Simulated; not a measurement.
**AgBr/CaSe: band offsets and transmission through a thin layer**

Is the second crystal in AgBr/CaSe a barrier for electrons, for holes, or both? The lead is AgBr rock salt(001) and the layer set into it CaSe rock salt(001), on a common net of side 4.214 Å (+2.1 % and +0.0 % against typed lattice constants near PBE's). Layer spacings come from each crystal relaxed along the normal on that net, and the joins take the mean spacing. The first steps treat the bulk crystals alone. PBEsol has lattice constants of its own, so the true strain differs.

Calculated with an electronic-structure code; PBEsol DFT, plane waves, PAW files, in the first sound run; inputs show where later runs differ.

## (1) Starting point

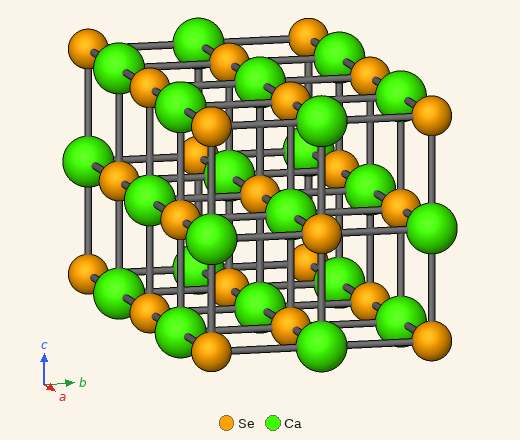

The starting structure, seen slightly off an axis (selenium orange, calcium green). 2×1×1 cells are drawn. This picture shows the conventional cell, with its axes. Some periodic images of atoms are drawn too.

## (2) Relaxing along the normal, strain -0.0001, crystal CaSe rock salt(001)

The crystal is held to the common net and relaxed along the normal.

Contents of input.yaml:

```yaml
crystal:
  lattice:
    - [4.214, 0.0, 0.0]
    - [0.0, 4.214, 0.0]
    - [0.0, 0.0, 5.9603528337]
  atoms:
    - { symbol: Se, position: [0.0, 0.0, 0.0] }
    - { symbol: Ca, position: [0.5, 0.5, 0.0] }
    - { symbol: Se, position: [0.5, 0.5, 0.5] }
    - { symbol: Ca, position: [0.0, 0.0, 0.5] }
kpoints:
  mp_grid: { grid: [6, 6, 4] }
scf:
  occupations: { method: fixed }
  max_iter: 120
hamiltonian:
  xc: pbesol
output: {}
relax:
  f_tol: 0.01
  max_steps: 40
  cell: { fix: [a, b, angles] }
```

On the command line:

```sh
$ dft run input.yaml --threads 8 --pin off --max-ram 20480MiB --backend cpu --events-out ev --progress --plain --runs-dir out
```

Numbers of over 12 decimals in the logs are rounded to 6 here.

Output:

```text
Engine: dft, aarch64-unknown-linux-gnu
Pseudopotentials: kind: paw
Pseudopotential: Se, paw, valence charge 16, recommended cutoff 420 eV (normal), Se.paw
Pseudopotential: Ca, paw, valence charge 10, recommended cutoff 420 eV (normal), Ca.paw
Functional definition: PBEsol
  exchange = pbesol_x
  correlation = pbesol_c
Crystal: 4 atoms, lattice volume = 105.843 Å³
Basis set: ecut = 420 eV, 2071 PW (Γ), exchange–correlation on 60×60×80 points (8 copies of the dense FFT grid, shifted against one another)
Bands: 32, of which v1, the nominal top of the filled ones, is band 26 counted from 1 (25 counted from 0)
Symmetry: 32 space group operations
Space group: I4/mmm (ITA 139), of the structure as read, at distance tolerance 4.7e-5 Å
k-points: 30 of 144
Non-local potential: Se, projectors of the file, l = 0: 2, l = 1: 2, l = 2: 3, l = 3: 1
Non-local potential: Ca, projectors of the file, l = 0: 3, l = 1: 2, l = 2: 2
PAW form: soft (Blöchl's): semilocal exchange-correlation on the pseudo side does not see the compensation charge
PAW frozen core: Se, regenerated for the run's functional, and the local potential with it (the file was generated under x = pbe(κ = 0.804, μ = 0.219515), c = pbe(β = 0.066725))
PAW frozen core: Ca, regenerated for the run's functional, and the local potential with it (the file was generated under x = pbe(κ = 0.804, μ = 0.219515), c = pbe(β = 0.066725))
PAW one-centre angular grid: Se, 590 points (default); XC on 64 Gauss nodes
PAW one-centre angular grid: Ca, 110 points (default); XC on 64 Gauss nodes
Initial density: superposition of atomic densities (neutral atoms: chi_scale 0, normalization atom), corrected by the library's trained network
Initial wavefunctions: pseudopotential atomic-orbital guess
Functional: x = pbesol(κ = 0.804, μ = 0.123457), c = pbesol(β = 0.046)
SCF iter   1: F=—  HF=-14444.049231 eV  |F-HF|=—  |Δ(HF+E_count)|=         —  Δρ=2.82e-3  dr2=1.20e-2  ethr=1.77e-3  ⟨swp⟩=4.5  Hψ=3707  notcnv=0  defer=102
preconditioner: auto → Resta (q_TF=auto, 2.424 Å⁻¹)  ε∞=3.9  [insulator: Δε(μ)=1.951 eV  Ē_g=8.517 eV  n_scr=28 (ndim 8)  ℏωp=14.4 eV  f_vac=0.002  ε∞_Penn≈3.9]
SCF iter   2: F=—  HF=-14444.045375 eV  |F-HF|=—  |Δ(HF+E_count)|=   3.86e-3  Δρ=1.45e-3  dr2=2.97e-3  ethr=2.31e-5  ⟨swp⟩=2.6  Hψ=1782  notcnv=0  defer=119
SCF iter   3: F=—  HF=-14444.044935 eV  |F-HF|=—  |Δ(HF+E_count)|=   4.40e-4  Δρ=4.09e-4  dr2=1.80e-4  ethr=5.71e-6  ⟨swp⟩=2.1  Hψ=1204  notcnv=0  defer=118
SCF iter   4: F=—  HF=-14444.044985 eV  |F-HF|=—  |Δ(HF+E_count)|=   5.00e-5  Δρ=1.27e-4  dr2=1.30e-5  ethr=3.46e-7  ⟨swp⟩=2.1  Hψ=1202  notcnv=0  defer=91
SCF iter   5: F=—  HF=-14444.044984 eV  |F-HF|=—  |Δ(HF+E_count)|=   1.07e-6  Δρ=2.37e-5  dr2=7.21e-7  ethr=2.50e-8  ⟨swp⟩=2.1  Hψ=1692  notcnv=0  defer=69
SCF iter   6: F=—  HF=-14444.044984 eV  |F-HF|=—  |Δ(HF+E_count)|=   8.48e-8  Δρ=9.20e-6  dr2=1.34e-7  ethr=1.92e-10  ⟨swp⟩=5.0  Hψ=3572  notcnv=0
SCF iter   7: F=-14444.044984 eV  HF=-14444.044984 eV  |F-HF|=1.73e-8  |Δ(HF+E_count)|=   2.42e-8  Δρ=2.56e-6  dr2=1.32e-8  ethr=1.92e-10  ⟨swp⟩=4.1  Hψ=3038  notcnv=0
SCF 1 converged in 7 iterations: F = -14444.044984 eV  dr2 = 1.32e-8
  greatest PAW one-centre occupation: 1.000 electrons in one spin orbital (limit 2), on the Se atom at site 2 (counted from 0), in its partial waves of l = 2
relax step   1: F+E_penalty+E_count = -14444.04498425 eV  Δ(F+E_penalty+E_count) = +0.000e0 eV  max|allowed force component| = 1.167e-29 eV/Å  Δτ_max = 0.0000 Å  P = -2.189 GPa  Ω = 105.843 Å³  fix = [a, b, alpha, beta, gamma]  reactions: a -2.183, b -2.183 GPa  (7 SCF iters, dr2 threshold 1.00e-7 eV, accepted)
Crystal: 4 atoms, lattice volume = 103.511 Å³
Basis set: ecut = 420 eV, 1983 PW (Γ), exchange–correlation on 60×60×80 points (8 copies of the dense FFT grid, shifted against one another)
Initial density: handed on by an earlier stage of this run
Initial wavefunctions: those handed on with the density
iter 1 solved again at ethr=1.11e-5 eV; its pass at ethr=3.10e-3 eV (dr2=5.77e-3 eV) is discarded
SCF iter   1: F=—  HF=-14444.062798 eV  |F-HF|=—  |Δ(HF+E_count)|=         —  Δρ=1.82e-3  dr2=6.21e-3  ethr=1.11e-5  ⟨swp⟩=2.3  Hψ=4673  notcnv=0  defer=84
automatic band count: iteration 1 solves 31 bands in place of 32: the levels show a gap, and the empty bands left out lie too high to hold charge; the band table lists the bands solved (type scf.n_extra_bands for more)
preconditioner: auto → Resta (q_TF=auto, 2.433 Å⁻¹)  ε∞=4.0  [insulator: Δε(μ)=1.896 eV  Ē_g=8.398 eV  n_scr=28 (ndim 8)  ℏωp=14.6 eV  f_vac=0.000  ε∞_Penn≈4.0]
SCF iter   2: F=—  HF=-14444.060980 eV  |F-HF|=—  |Δ(HF+E_count)|=   1.82e-3  Δρ=9.78e-4  dr2=1.74e-3  ethr=1.11e-5  ⟨swp⟩=2.6  Hψ=1163  notcnv=0  defer=88
SCF iter   3: F=—  HF=-14444.060367 eV  |F-HF|=—  |Δ(HF+E_count)|=   6.14e-4  Δρ=2.45e-4  dr2=9.55e-5  ethr=3.34e-6  ⟨swp⟩=3.0  Hψ=1756  notcnv=0  defer=88
SCF iter   4: F=—  HF=-14444.060332 eV  |F-HF|=—  |Δ(HF+E_count)|=   3.50e-5  Δρ=9.82e-5  dr2=1.41e-5  ethr=1.84e-7  ⟨swp⟩=2.0  Hψ=1688  notcnv=0  defer=63
SCF iter   5: F=—  HF=-14444.060331 eV  |F-HF|=—  |Δ(HF+E_count)|=   1.24e-6  Δρ=3.13e-5  dr2=9.90e-7  ethr=2.71e-8  ⟨swp⟩=2.0  Hψ=1680  notcnv=0  defer=65
SCF iter   6: F=-14444.060331 eV  HF=-14444.060331 eV  |F-HF|=2.20e-8  |Δ(HF+E_count)|=   5.02e-7  Δρ=4.81e-6  dr2=2.53e-8  ethr=7.69e-10  ⟨swp⟩=4.0  Hψ=3242  notcnv=0
SCF 2 converged in 6 iterations: F = -14444.060331 eV  dr2 = 2.53e-8
relax step   2: F+E_penalty+E_count = -14444.06033112 eV  Δ(F+E_penalty+E_count) = -1.535e-2 eV  max|allowed force component| = 8.123e-30 eV/Å  Δτ_max = 0.0000 Å  P = -1.128 GPa  Ω = 103.511 Å³  energy of the carried Pulay correction = +9.234e-5 eV  fix = [a, b, alpha, beta, gamma]  reactions: a -1.804, b -1.804 GPa  (6 SCF iters, dr2 threshold 4.00e-7 eV, accepted)
Crystal: 4 atoms, lattice volume = 103.725 Å³
iter 1 solved again at ethr=7.46e-8 eV; its pass at ethr=3.10e-3 eV (dr2=3.88e-5 eV) is discarded
SCF iter   1: F=—  HF=-14444.060469 eV  |F-HF|=—  |Δ(HF+E_count)|=         —  Δρ=1.74e-4  dr2=5.62e-5  ethr=7.46e-8  ⟨swp⟩=2.4  Hψ=3910  notcnv=0  defer=58
automatic band count: iteration 1 solves 30 bands in place of 32: the levels show a gap, and the empty bands left out lie too high to hold charge; the band table lists the bands solved (type scf.n_extra_bands for more)
preconditioner: auto → Resta (q_TF=auto, 2.432 Å⁻¹)  ε∞=4.1  [insulator: Δε(μ)=1.932 eV  Ē_g=8.235 eV  n_scr=28 (ndim 8)  ℏωp=14.6 eV  f_vac=0.000  ε∞_Penn≈4.1]
SCF iter   2: F=—  HF=-14444.060457 eV  |F-HF|=—  |Δ(HF+E_count)|=   1.24e-5  Δρ=9.41e-5  dr2=1.60e-5  ethr=7.46e-8  ⟨swp⟩=2.0  Hψ=1079  notcnv=0  defer=58
SCF iter   3: F=—  HF=-14444.060451 eV  |F-HF|=—  |Δ(HF+E_count)|=   5.78e-6  Δρ=2.24e-5  dr2=8.01e-7  ethr=3.07e-8  ⟨swp⟩=2.8  Hψ=1693  notcnv=0  defer=58
SCF iter   4: F=-14444.060451 eV  HF=-14444.060451 eV  |F-HF|=5.73e-8  |Δ(HF+E_count)|=   3.30e-7  Δρ=8.91e-6  dr2=1.17e-7  ethr=2.39e-10  ⟨swp⟩=4.9  Hψ=3503  notcnv=0
SCF 3 converged in 4 iterations: F = -14444.060451 eV  dr2 = 1.17e-7
relax step   3: F+E_penalty+E_count = -14444.06045062 eV  Δ(F+E_penalty+E_count) = -1.195e-4 eV  max|allowed force component| = 1.113e-29 eV/Å  Δτ_max = 0.0000 Å  P = -1.237 GPa  Ω = 103.725 Å³  energy of the carried Pulay correction = +8.376e-5 eV  fix = [a, b, alpha, beta, gamma]  reactions: a -1.840, b -1.840 GPa  (4 SCF iters, dr2 threshold 1.24e-7 eV, accepted)
Initial wavefunctions: pseudopotential atomic-orbital guess (no wavefunctions were taken with the density)
iter 1 solved again at ethr=8.36e-8 eV; its pass at ethr=3.10e-3 eV (dr2=4.35e-5 eV) is discarded
SCF iter   1: F=—  HF=-14444.060369 eV  |F-HF|=—  |Δ(HF+E_count)|=         —  Δρ=1.53e-5  dr2=1.48e-7  ethr=8.36e-8  ⟨swp⟩=3.1  Hψ=6489  notcnv=0  defer=114
preconditioner: auto → Resta (q_TF=auto, 2.432 Å⁻¹)  ε∞=3.9  [insulator: Δε(μ)=1.932 eV  Ē_g=8.609 eV  n_scr=28 (ndim 8)  ℏωp=14.6 eV  f_vac=0.000  ε∞_Penn≈3.9]
SCF iter   2: F=—  HF=-14444.060371 eV  |F-HF|=—  |Δ(HF+E_count)|=   1.97e-6  Δρ=8.50e-6  dr2=4.89e-8  ethr=2.84e-10  ⟨swp⟩=2.0  Hψ=1502  notcnv=0  defer=98
SCF iter   3: F=—  HF=-14444.060371 eV  |F-HF|=—  |Δ(HF+E_count)|=   2.33e-8  Δρ=1.65e-6  dr2=3.78e-9  ethr=9.40e-11  ⟨swp⟩=2.7  Hψ=1497  notcnv=0  defer=98
SCF iter   4: F=—  HF=-14444.060371 eV  |F-HF|=—  |Δ(HF+E_count)|=  2.76e-10  Δρ=6.06e-7  dr2=3.12e-10  ethr=7.28e-12  ⟨swp⟩=2.0  Hψ=1687  notcnv=0  defer=98
SCF iter   5: F=-14444.060371 eV  HF=-14444.060371 eV  |F-HF|=3.64e-12  |Δ(HF+E_count)|=  1.60e-10  Δρ=2.11e-7  dr2=3.19e-11  ethr=1.00e-12  ⟨swp⟩=2.9  Hψ=3892  notcnv=0
SCF 4 converged in 5 iterations: F = -14444.060371 eV  dr2 = 3.19e-11
relax step   4: F+E_penalty+E_count = -14444.06037143 eV  Δ(F+E_penalty+E_count) = +7.919e-5 eV  max|allowed force component| = 5.744e-30 eV/Å  Δτ_max = 0.0000 Å  P = -1.237 GPa  Ω = 103.725 Å³  fix = [a, b, alpha, beta, gamma]  reactions: a -1.840, b -1.840 GPa  stress off target by 3.04e-2 GPa on what of the cell is left free  SCF on the basis re-selected at this cell (its energy is not comparable with the rows above)  (5 SCF iters)
basis re-selected at this cell: Δ(F+E_penalty+E_count) = +7.919e-5 eV, ΔP = -0.000 GPa vs the last step (what re-selecting the basis moved, of the pressure what is left beyond the Pulay correction that the steps carried, after the strain that the cell walked since its last selection, with what the two solves' SCF thresholds leave and, on support functions, any second-order correction that the steps lacked; it is no m [...]
SCF converged after 5 iterations
Free energy (F): -14444.060371 eV
Harris-Foulkes:  -14444.060371 eV  (|F-HF|=3.64e-12)
Internal energy: -14444.060371 eV  (E = F + TS)
E sigma→0 (E₀):  -14444.060371 eV
Fermi energy:    6.948338 eV
--- Per-component energies (eV) ---
  E_band       = -1028.377634
  E_kinetic    = 795.856936
  E_local      = -6420.069107  (includes V_loc(G=0)·N_el)
  E_nonlocal   = -1058.298158
  E_hartree    = 2943.084222
  E_xc         = -480.882786
  E_vxc        = -540.250688  (∫ρ·V_xc dr)
  E_paw        = -5408.073760  (= ΣΔE_a)
  E_vpaw       = 308.216023  (= ΣTr[D̂ρ^β])
  E_aug_tail   = -0.001200  (compensation charges beyond the density's cutoff)
  E_ewald      = -4817.931007
  E_core_change = 2.254490  (= ΣΔE_core)
  E_smearing   = -0.000000  (= −TS)
  E_closure    = 0.000000  (closes the sum)
  Σ components = -14444.060371   (vs F -14444.060371, Δ=0.00e0)
--- Forces (eV/Å), atoms counted from 1 ---
  atom   1  Se     0.00000000     0.00000000     0.00000000
  atom   2  Ca     0.00000000    -0.00000000     0.00000000
  atom   3  Se     0.00000000     0.00000000     0.00000000
  atom   4  Ca    -0.00000000    -0.00000000     0.00000000
  max |Σ_I F_I| component: 1.98e-29 eV/Å
--- Stress (GPa, compression-positive) ---
       -1.839688       0.000000       0.000000
        0.000000      -1.839688       0.000000
        0.000000       0.000000      -0.030383
  P = ⅓ Tr σ = -1.2366 GPa (-12.366 kbar)
--- Relaxed structure (3 steps of the walk, 3 accepted, 1 SCFs on fresh bases) ---
  F+E_penalty+E_count = -14444.06037143 eV   max|allowed force component| = 5.744e-30 eV/Å   (the final SCF, on the basis selected at the relaxed cell)
  cell:  # Å, volume = 103.7254 Å³
    - [4.214, 0.0, 0.0]
    - [0.0, 4.214, 0.0]
    - [0.0, 0.0, 5.841117]
  atoms:
    - { symbol: Se, position: [0, 0, 0.0] }
    - { symbol: Ca, position: [0.5, 0.5, 0.0] }
    - { symbol: Se, position: [0.5, 0.5, 0.500000] }
    - { symbol: Ca, position: [0, 0, 0.500000] }
```

The job ended after 2.5 s (8 threads of Arm Neoverse V2, shared host; peak memory 0.5 GiB; 17 s of CPU time).

The steps of the relaxation:

| step | energy less that of the first step (eV) | largest force component (eV/Å) | pressure (GPa) | volume (Å³) |
| --- | --- | --- | --- | --- |
| 1 | 0.0000 | 0.0000 | -2.19 | 105.84 |
| 2 | -0.0153 | 0.0000 | -1.13 | 103.51 |
| 3 | -0.0155 | 0.0000 | -1.24 | 103.73 |
| 4* | -0.0154 | 0.0000 | -1.24 | 103.73 |

Relaxation steps marked * repeat the geometry before them on a plane-wave basis chosen anew for their cell, so energy and pressure can jump there.

The run keeps the 32 symmetry operations that it works with, so distortions that break them were not tested.

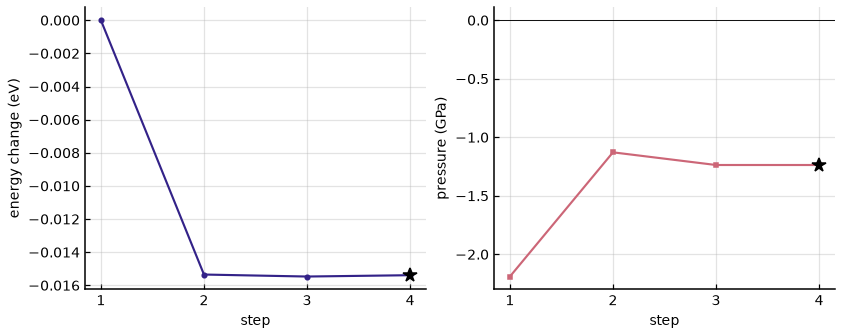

Energy and pressure along the relaxation. Stars mark steps on a basis chosen anew.

| cell as run | before | after | change |
| --- | --- | --- | --- |
| a (Å) | 4.214 | 4.214 | +0.0 % |
| b (Å) | 4.214 | 4.214 | +0.0 % |
| c (Å) | 5.960 | 5.841 | -2.0 % |
| volume (Å³/atom) | 26.46 | 25.93 | -2.0 % |

The relaxed structure:

```xyz
4
Lattice="4.2140 0.0000 0.0000 0.0000 4.2140 0.0000 0.0000 0.0000 5.8411" Properties=species:S:1:pos:R:3 pbc="T T T"
Se    0.0000    0.0000    0.0000
Ca    2.1070    2.1070    0.0000
Se    2.1070    2.1070    2.9206
Ca    0.0000    0.0000    2.9206
```

Numbers from this step:

```yaml
free_energy: -14444.0604 eV
fermi_energy: 6.948 eV
pressure: -1.237 GPa
```

The cell shrank by 2.0 % in volume.

## (3) Band edges, strain -0.0001, crystal CaSe rock salt(001)

The band edges of this cell are searched, off the mesh as well.

input.yaml, as its differences from that of step 2:

```diff
@@ -4,3 +4,3 @@
     - [0.0, 4.214, 0.0]
-    - [0.0, 0.0, 5.9603528337]
+    - [0.0, 0.0, 5.8411165165]
   atoms:
@@ -12,2 +12,3 @@
   mp_grid: { grid: [6, 6, 4] }
+  band_path: { path: [VBM, CBM], npoints: 24 }
 scf:
@@ -17,6 +18,7 @@
   xc: pbesol
-output: {}
-relax:
-  f_tol: 0.01
-  max_steps: 40
-  cell: { fix: [a, b, angles] }
+output:
+  eigenvalues: true
+checkpoint:
+  write: CaSe.run
+  compress: false
+  write_wavefunctions: false
```

Output:

```text
[...]
Crystal: 4 atoms, lattice volume = 103.725 Å³
Basis set: ecut = 420 eV, 1983 PW (Γ)
Bands: 32, of which v1, the nominal top of the filled ones, is band 26 counted from 1 (25 counted from 0)
Symmetry: 32 space group operations
[...]
k-points: 30 of 144
[...]
SCF iter   1: F=—  HF=-14444.064642 eV  |F-HF|=—  |Δ(HF+E_count)|=         —  Δρ=2.83e-3  dr2=1.15e-2  ethr=1.77e-3  ⟨swp⟩=4.5  Hψ=3704  notcnv=0  defer=99
[...]
SCF iter   7: F=-14444.060351 eV  HF=-14444.060351 eV  |F-HF|=1.10e-8  |Δ(HF+E_count)|=   6.53e-8  Δρ=2.23e-6  dr2=9.18e-9  ethr=1.92e-10  ⟨swp⟩=3.1  Hψ=2136  notcnv=0
SCF 1 converged in 7 iterations: F = -14444.060351 eV  dr2 = 9.18e-9
[...]
NSCF: frozen V_eff on 40 k-points
[...]
SCF converged after 7 iterations
Free energy (F): -14444.060351 eV
[...]
Internal energy: -14444.060351 eV  (E = F + TS)
E sigma→0 (E₀):  -14444.060351 eV
Fermi energy:    6.948278 eV
[...]
--- Band table (eV; the first three rows and the last of 30) ---
  k-point 0: bands = [... 22 lower, 5.9515, 6.9403, 6.9403, 6.9483, 8.8803, 10.0985, 10.5582, 10.5582, ... 2 higher]
  k-point 1: bands = [... 22 lower, 6.0288, 6.0288, 6.6866, 6.6866, 9.0766, 10.3206, 10.6049, 11.1481, ... 2 higher]
  k-point 2: bands = [... 22 lower, 6.2821, 6.2821, 6.2821, 6.2821, 9.6205, 9.6205, 11.2342, 11.2342, ... 2 higher]
  k-point 29: bands = [... 22 lower, 4.9286, 4.9286, 5.1944, 5.1944, 11.3915, 11.3915, 11.3915, 11.3915, ... 2 higher]
```

Elapsed: 2.8 s, on 8 threads; peak memory 0.47 GiB.

In the SCF lines HF is the Harris–Foulkes energy and dr2 the Hartree energy of the density residual, in eV; the loop may stop once dr2 is under the threshold and the program's other checks hold. Hψ counts applications of the Hamiltonian.

This step gave:

```yaml
gap_on_the_k_mesh: 1.932 eV
gap_on_path: 1.932 eV, by band count; negative where bands overlap
edge_places_on_path: 0, 0 1/A along the path
```

Levels at VBM (eV): -2.51, -1.00, -1.00, -0.01, -0.01, 0.00, 1.93, 3.15, 3.61, 3.61, 3.74, 4.22.

The searched edges give 1.93 eV, as on the mesh.

(Part 1 of 6 ends here.)

[Logs are printed without paths, hosts, clocks, repeated set-up lines and the standing remarks that a program may print on its own settings, such as how far it seeks lower states.]

[Hosts, paths, dates, database ids (printed as entryN), source tags and the programs' standing remarks are cut or masked in the printed files.]
